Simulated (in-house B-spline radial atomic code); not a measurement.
System: Po¹⁰⁺ (Z = 84, 74 electrons), configuration [Xe] 4f14 5d6 (high spin). The calculation used an in-house B-spline radial code at this level: scalar-relativistic (spin-free one-electron X2C) LDA (Slater, PW92), spin-polarised, spherical fractional occupations, Fermi nucleus, basis-set limit. Radial functions and radii carry no picture-change correction.

```
Z = 84
electrons = 74.0
configuration = [Xe] 4f14 5d6
hamiltonian = x2c
method = lda,pw
spin_polarised = True
nucleus = fermi
rms_radius = 5.5628
mass_number = 209
atomic_mass = 208.982430361
speed_of_light = 137.035999084
```

Wanted: the number of electrons inside radius r (solid) and the radial density 4πr²ρ (dashed).

The count levels off at 74 electrons. Half of them lie within 0.315 bohr, 90 % within 0.918 bohr and 99 % within 1.52 bohr. The radial density has minima at 0.020, 0.085 and 0.24 bohr, where the count stands at 2.0, 11.0 and 30.3; these part the shells that the density resolves.

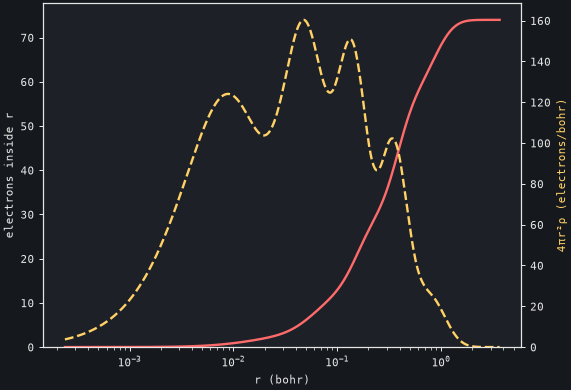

The run behind this took 0.51 s of wall time on one thread (processor not recorded).
